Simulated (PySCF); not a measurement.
## Electronic structure of C$_{5}$H$_{5}$O$_{3}$P (SMILES COc1coc(C=O)p1) in real space

```yaml
atoms:
  - { symbol: C, position_ang: [-2.6132, 0.7100, 0.5336] }
  - { symbol: O, position_ang: [-2.0187, -0.4061, -0.0861] }
  - { symbol: C, position_ang: [-0.6715, -0.3731, -0.1538] }
  - { symbol: C, position_ang: [0.0494, -1.3885, -0.7288] }
  - { symbol: O, position_ang: [1.3667, -1.2251, -0.7260] }
  - { symbol: C, position_ang: [1.7189, -0.0624, -0.1431] }
  - { symbol: C, position_ang: [3.1123, 0.2895, -0.0472] }
  - { symbol: O, position_ang: [3.5074, 1.3131, 0.4604] }
  - { symbol: P, position_ang: [0.4075, 0.9116, 0.4467] }
  - { symbol: H, position_ang: [-2.3728, 1.6330, -0.0064] }
  - { symbol: H, position_ang: [-2.2739, 0.8102, 1.5711] }
  - { symbol: H, position_ang: [-3.6874, 0.5374, 0.5109] }
  - { symbol: H, position_ang: [-0.3274, -2.2912, -1.1741] }
  - { symbol: H, position_ang: [3.8021, -0.4589, -0.4793] }
```

Geometry: GFN2-xTB.

Method: PySCF 2.14.0, PBE0/pcSseg-1, SCF density, gas phase, non-relativistic.

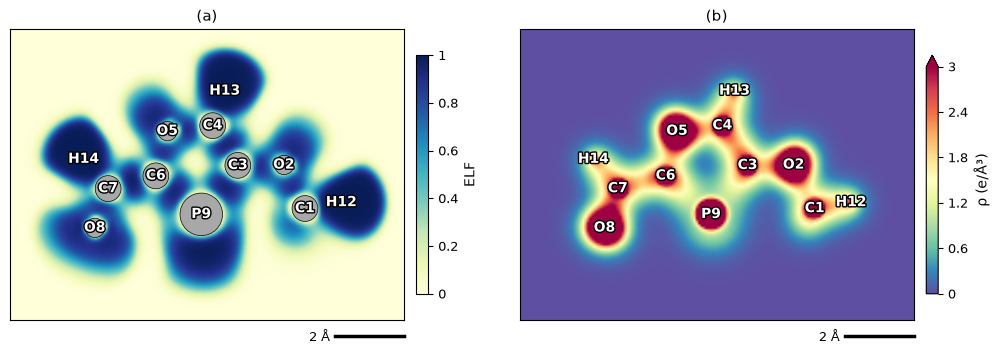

Figure 1. (a) electron localisation function; (b) total electron density on the plane of atoms C3, C4 and H13. Grey discs cover the atomic cores in the ELF map.

Question: Read the bonding off the picture.

Answer:
- Atoms in the plane: C, O, P and H.
- C–O (1.21 Å): the density is about 3.3 e/Å³ at the midpoint; the ELF peaks at about 0.85 between the atoms: a short, multiple covalent bond.
- C–C (1.37 Å): ρ is about 2.2 e/Å³ halfway; the ELF peaks at about 0.95 between the atoms, as expected for a covalent bond.
- C–P (1.74 Å): ρ at the midpoint is about 1.3 e/Å³; the ELF peaks at about 0.95 between the atoms, as expected for localised, covalent bonding.
- C–H (1.07 Å): ρ is about 2.1 e/Å³ halfway; the ELF climbs to about 1 towards the hydrogen, as it does in any bond to H; an ordinary covalent bond to hydrogen.
- C–O (1.33 Å): the density is about 2.5 e/Å³ at the midpoint; the ELF peaks at about 0.90 between the atoms; a polar covalent bond.
- The ELF also peaks beside P9, O8, O2 and O5, away from the bonds: lone-pair regions.

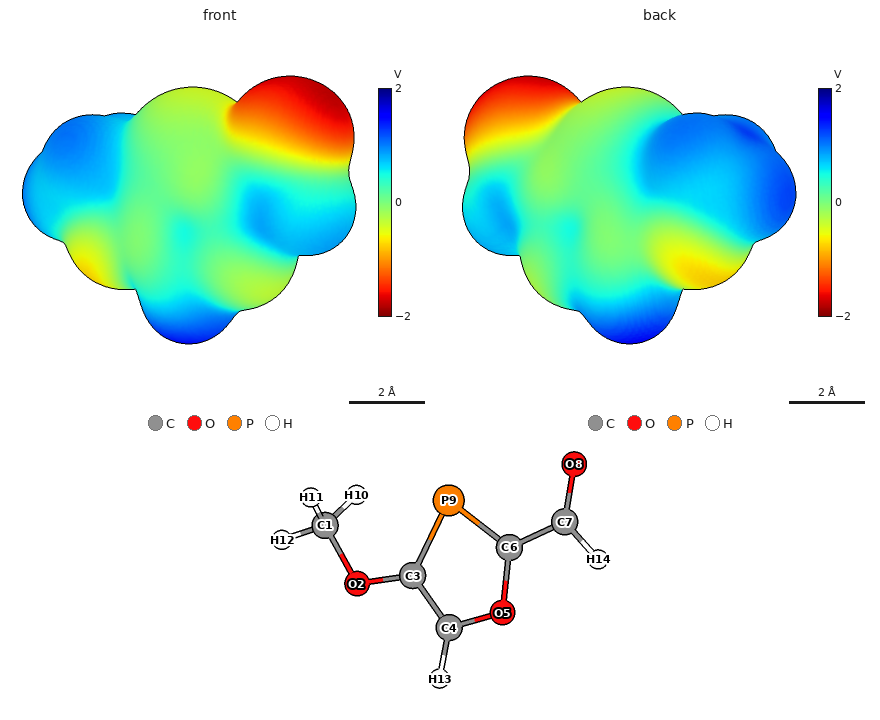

Figure 2. The electrostatic potential painted on the density surface at 0.002 e/bohr³, seen from the front and from behind; red is negative and blue positive. The bare structure is drawn below in the same view.

Question: Which sites attract a positive test charge, and which a negative one?

Answer: A positive charge is drawn to the negative regions and a negative charge to the positive ones. The most negative region (about −1.8 V) lies over O8, the most positive (about +1.5 V) over H13. O8 is a likely acceptor of a hydrogen bond.

Question: What dipole moment does the calculation give?

Answer: Its dipole moment is 3.73 D.

Timing: the PBE0/pcSseg-1 NMR shielding run behind this (14 atoms in its input) took 32 s (wall time) on one thread of Arm Neoverse V2, with a peak memory of 0.85 GiB. The host was shared, so the time is rough.
